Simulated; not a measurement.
## Two runs on Ta

System: Ta (Pm-3m, 1 atom in the cell).
Method of run A: DFT, PBE, PAW with the program's default frozen-core files, scalar-relativistic, no spin polarisation.

Its volume is 0.92 times that of the source entry. Text and figures count atoms from 1; the logs count them from 0 in places.

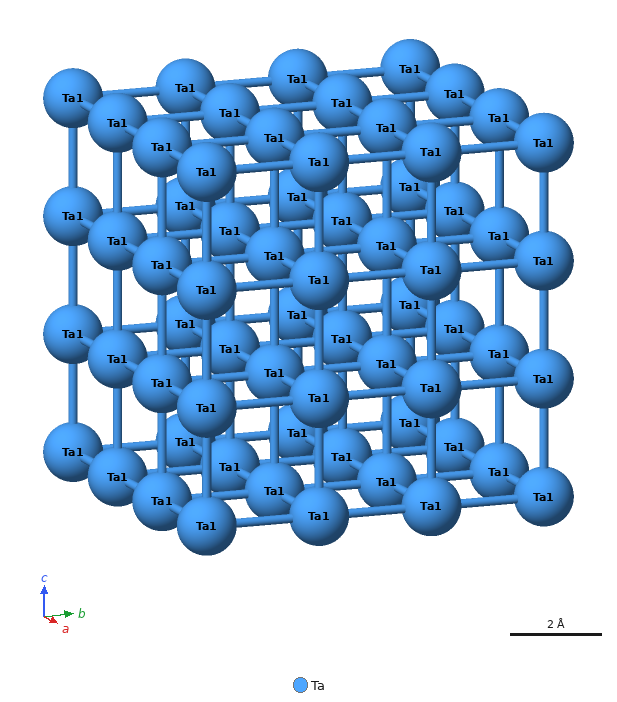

**Figure 1.** The input geometry (ball-and-stick view of the cell of the calculation, repeated 3 × 3 × 3, seen slightly off an axis; atoms are numbered from 1 in the order of the input). Near neighbours in the crystal (not all of them lie inside the picture): Ta has 6 Ta at 2.67 Å.

### The input, run A
```yaml
crystal:
  lattice:
    - [2.6696804116, 0.0, 0.0]
    - [0.0, 2.6696804116, 0.0]
    - [0.0, 0.0, 2.6696804116]
  atoms:
    - { symbol: Ta, position: [0.0, 0.0, 0.0] }
kpoints:
  mp_grid: { grid: [14, 14, 14] }
scf:
  occupations: { method: fermi_dirac, width: 0.08 }
hamiltonian:
  xc: pbe
  pseudopotentials: { kind: paw }
output:
  forces: true
  stress: true
  eigenvalues: true
  populations: true
```

Command:
```bash
dft run input.yaml --threads 1 --pin off --max-ram 2048MiB --backend cpu --events-out ev --progress --plain --runs-dir out
```

Hardware: 1 thread of Intel Xeon (Sapphire Rapids), 64 GiB of memory available, shared host.

### Output, shortened to warnings, some set-up lines, iterations and results (run A)
```
Basis set: ecut = 420 eV, 365 PW (Γ), exchange–correlation on 36×36×36 points (8 copies of the dense FFT grid, shifted against one another)
Symmetry: 48 space group operations
k-points: 120 of 2744
Initial density: superposition of atomic densities (neutral atoms: chi_scale 0, normalization atom), corrected by the library's trained network
[...]
SCF iter   1: F=—  HF=-9931.064372 eV  |F-HF|=—  |Δ(HF+E_count)|=         —  Δρ=4.39e-3  dr2=2.75e-3  ethr=1.77e-3  ⟨swp⟩=5.1  Hψ=7620  notcnv=0
SCF iter   2: F=—  HF=-9931.063628 eV  |F-HF|=—  |Δ(HF+E_count)|=   7.44e-4  Δρ=2.61e-3  dr2=1.07e-3  ethr=2.12e-5  ⟨swp⟩=1.5  Hψ=2384  notcnv=0
SCF iter   3: F=—  HF=-9931.063446 eV  |F-HF|=—  |Δ(HF+E_count)|=   1.82e-4  Δρ=2.84e-4  dr2=7.62e-6  ethr=8.21e-6  ⟨swp⟩=2.1  Hψ=1600  notcnv=0
SCF iter   4: F=—  HF=-9931.063435 eV  |F-HF|=—  |Δ(HF+E_count)|=   1.12e-5  Δρ=6.40e-5  dr2=4.56e-7  ethr=5.86e-8  ⟨swp⟩=2.1  Hψ=1981  notcnv=0
SCF iter   5: F=-9931.063435 eV  HF=-9931.063435 eV  |F-HF|=5.94e-9  |Δ(HF+E_count)|=   2.14e-7  Δρ=1.17e-5  dr2=1.58e-8  ethr=3.50e-9  ⟨swp⟩=2.0  Hψ=2039  notcnv=0
SCF iter   6: F=-9931.063435 eV  HF=-9931.063435 eV  |F-HF|=2.04e-10  |Δ(HF+E_count)|=   2.58e-9  Δρ=2.80e-6  dr2=5.52e-10  ethr=1.22e-10  ⟨swp⟩=2.3  Hψ=4397  notcnv=0
SCF 1 converged in 6 iterations: F = -9931.063435 eV  dr2 = 5.52e-10
SCF converged after 6 iterations
Free energy (F): -9931.063435 eV
Harris-Foulkes:  -9931.063435 eV  (|F-HF|=2.04e-10)
Internal energy: -9931.038330 eV  (E = F + TS)
E sigma→0 (E₀):  -9931.050882 eV
Entropy (-TS):   -0.025104 eV (-25.104 meV/atom)
Fermi energy:    17.546084 eV
--- Per-component energies (eV) ---
  E_band       = -119.465186
  E_kinetic    = 367.183226
  E_local      = -626.647662  (includes V_loc(G=0)·N_el)
  E_nonlocal   = 16.802957
  E_hartree    = 220.276871
  E_xc         = -218.372999
  E_vxc        = -203.975122  (∫ρ·V_xc dr)
  E_paw        = -8397.115389  (= ΣΔE_a)
  E_vpaw       = -113.382246  (= ΣTr[D̂ρ^β])
  E_aug_tail   = 0.000155  (compensation charges beyond the density's cutoff)
  E_ewald      = -1293.165489
  E_smearing   = -0.025104  (= −TS)
  E_closure    = 0.000000  (closes the sum)
  Σ components = -9931.063435   (vs F -9931.063435, Δ=0.00e0)
--- Forces (eV/Å), atoms counted from 1 ---
  atom   1  Ta     0.00000000     0.00000000     0.00000000
  max |Σ_I F_I| component: 4.52e-32 eV/Å
--- Stress (GPa, compression-positive) ---
       13.672703       0.000000       0.000000
       -0.000000      13.672703       0.000000
        0.000000       0.000000      13.672703
  P = ⅓ Tr σ = 13.6727 GPa (136.727 kbar)
--- Löwdin populations: 1 site ---
  site symbol       q [e]
     0     Ta     12.9250
  spilling = 0.005771 (of n_electrons = 13.000000)
```

Run B used a changed input.

### The two runs side by side

| quantity | run A | run B |
| --- | --- | --- |
| outcome | converged | converged |
| free energy per atom (eV) | −9931.0634 | −9931.0644 |
| energy per atom, smearing taken to zero (eV) | −9931.0509 | −9931.0518 |
| pressure (GPa) | 13.67 | 13.67 |
| largest force (eV/Å) | 0.000 | 0.000 |
| SCF iterations | 6 | 6 |
| irreducible k-points | 120 | 120 |
| plane waves at Γ | 365 | 949 |
| wall time (shared host) | 1.4 s | 2.1 s |

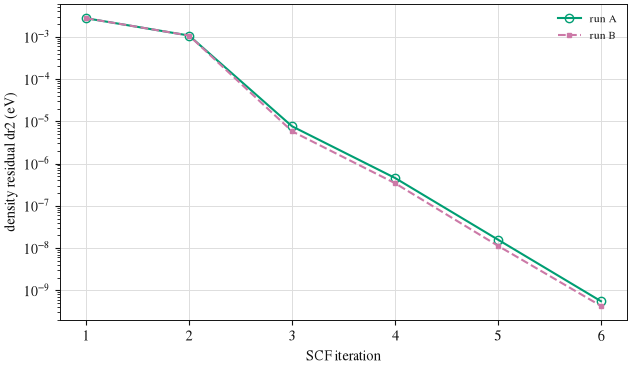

**Figure 2.** Convergence of the two runs: density residual dr2 against the SCF iteration. Run A takes 6 iterations in all, and run B takes 6.

Which change of the input explains these differences?

The change (lines with − go, lines with + come):
```diff
-  populations: true
+basis:
+  ecutwfc: 800
```

The free energy of run B is 0.9 meV per atom lower, which measures how much it depends on this numerical setting. More plane waves can only lower the energy of a fixed Hamiltonian, so the higher cutoff gives the lower value. The number of SCF iterations is the same. The plane waves at Γ go from 365 to 949.

### Output, shortened to warnings, some set-up lines, iterations and results (run B)
```
Basis set: ecut = 800 eV, 949 PW (Γ), exchange–correlation on 50×50×50 points (8 copies of the dense FFT grid, shifted against one another)
Symmetry: 48 space group operations
k-points: 120 of 2744
Initial density: superposition of atomic densities (neutral atoms: chi_scale 0, normalization atom), corrected by the library's trained network
[...]
SCF iter   1: F=—  HF=-9931.065080 eV  |F-HF|=—  |Δ(HF+E_count)|=         —  Δρ=4.49e-3  dr2=2.75e-3  ethr=1.77e-3  ⟨swp⟩=5.3  Hψ=7881  notcnv=0
SCF iter   2: F=—  HF=-9931.064544 eV  |F-HF|=—  |Δ(HF+E_count)|=   5.36e-4  Δρ=2.64e-3  dr2=1.07e-3  ethr=2.11e-5  ⟨swp⟩=1.2  Hψ=2334  notcnv=0
SCF iter   3: F=—  HF=-9931.064371 eV  |F-HF|=—  |Δ(HF+E_count)|=   1.73e-4  Δρ=2.51e-4  dr2=5.81e-6  ethr=8.22e-6  ⟨swp⟩=2.0  Hψ=1598  notcnv=0
SCF iter   4: F=—  HF=-9931.064361 eV  |F-HF|=—  |Δ(HF+E_count)|=   1.02e-5  Δρ=5.78e-5  dr2=3.43e-7  ethr=4.47e-8  ⟨swp⟩=2.1  Hψ=1986  notcnv=0
SCF iter   5: F=-9931.064360 eV  HF=-9931.064360 eV  |F-HF|=3.20e-9  |Δ(HF+E_count)|=   1.60e-7  Δρ=1.10e-5  dr2=1.13e-8  ethr=2.64e-9  ⟨swp⟩=2.0  Hψ=2033  notcnv=0
SCF iter   6: F=-9931.064360 eV  HF=-9931.064360 eV  |F-HF|=1.76e-10  |Δ(HF+E_count)|=   1.27e-9  Δρ=2.36e-6  dr2=4.27e-10  ethr=8.72e-11  ⟨swp⟩=2.4  Hψ=4401  notcnv=0
SCF 1 converged in 6 iterations: F = -9931.064360 eV  dr2 = 4.27e-10
SCF converged after 6 iterations
Free energy (F): -9931.064360 eV
Harris-Foulkes:  -9931.064360 eV  (|F-HF|=1.76e-10)
Internal energy: -9931.039255 eV  (E = F + TS)
E sigma→0 (E₀):  -9931.051807 eV
Entropy (-TS):   -0.025106 eV (-25.106 meV/atom)
Fermi energy:    17.545969 eV
--- Per-component energies (eV) ---
  E_band       = -119.466444
  E_kinetic    = 367.179880
  E_local      = -626.644514  (includes V_loc(G=0)·N_el)
  E_nonlocal   = 16.805133
  E_hartree    = 220.275538
  E_xc         = -218.370051
  E_vxc        = -203.971695  (∫ρ·V_xc dr)
  E_paw        = -8397.119749  (= ΣΔE_a)
  E_vpaw       = -113.386014  (= ΣTr[D̂ρ^β])
  E_aug_tail   = -0.000001  (compensation charges beyond the density's cutoff)
  E_ewald      = -1293.165489
  E_smearing   = -0.025106  (= −TS)
  E_closure    = -0.000000  (closes the sum)
  Σ components = -9931.064360   (vs F -9931.064360, Δ=0.00e0)
--- Forces (eV/Å), atoms counted from 1 ---
  atom   1  Ta     0.00000000     0.00000000    -0.00000000
  max |Σ_I F_I| component: 7.60e-32 eV/Å
--- Stress (GPa, compression-positive) ---
       13.668039       0.000000       0.000000
        0.000000      13.668039      -0.000000
       -0.000000      -0.000000      13.668039
  P = ⅓ Tr σ = 13.6680 GPa (136.680 kbar)
```

For both runs: Spin–orbit coupling is left out, which matters for Ta. The cell is under a pressure of 13.7 GPa at this level, so it is not at its equilibrium volume.
